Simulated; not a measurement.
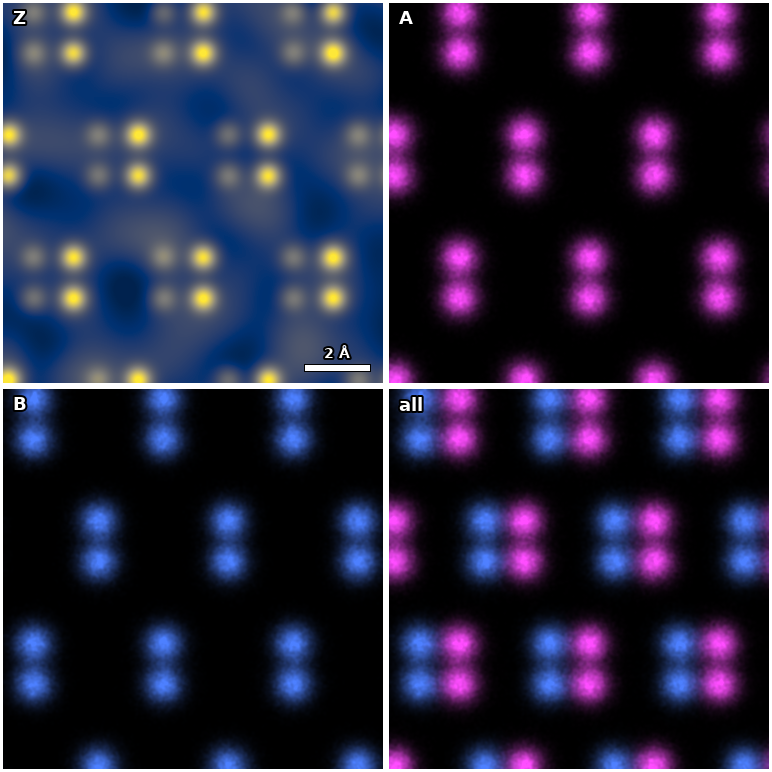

AcTe (P6_3mc, No. 186) along [101]. Panel Z: The image is simulated as a sum over atoms of Z^1.7, blurred by a 0.68 Å probe (no channelling). The probe carries 25 % of its weight in a tail 2.5 times as wide. The speckle of an amorphous layer was added. The other panels are simulated element maps (the number of atoms of one element along the beam, blurred by 0.9 Å, with counting noise; each on its own scale, no channelling); the last overlays them. Atomic positions: the geometry relaxed at fixed volume with the program, DFT PBEsol, scalar-relativistic, plane waves, PAW; the starting structure was generated, so it need not be a known form of this composition.

```xyz
4
Lattice="4.4703 0.0000 0.0000 -2.2351 3.8714 0.0000 0.0000 0.0000 10.3090" Properties=species:S:1:pos:R:3 pbc="T T T"
Ac    2.2351    1.2905    9.9597
Ac    0.0000    2.5809    4.8052
Te    2.2351    1.2905    6.7945
Te    0.0000    2.5809    1.6400
```

Which element does each lettered map show?

Answer. A: Ac, B: Te. The projected cell (4.10 × 4.38 Å, 118°) holds 4 columns: 2 of Ac and 2 of Te. No column is shared by two of the mapped elements.

The PBEsol fixed-volume relaxation behind this (4 atoms in its input) took 31 s (wall time) on 4 threads (processor not recorded). The program was a development build.
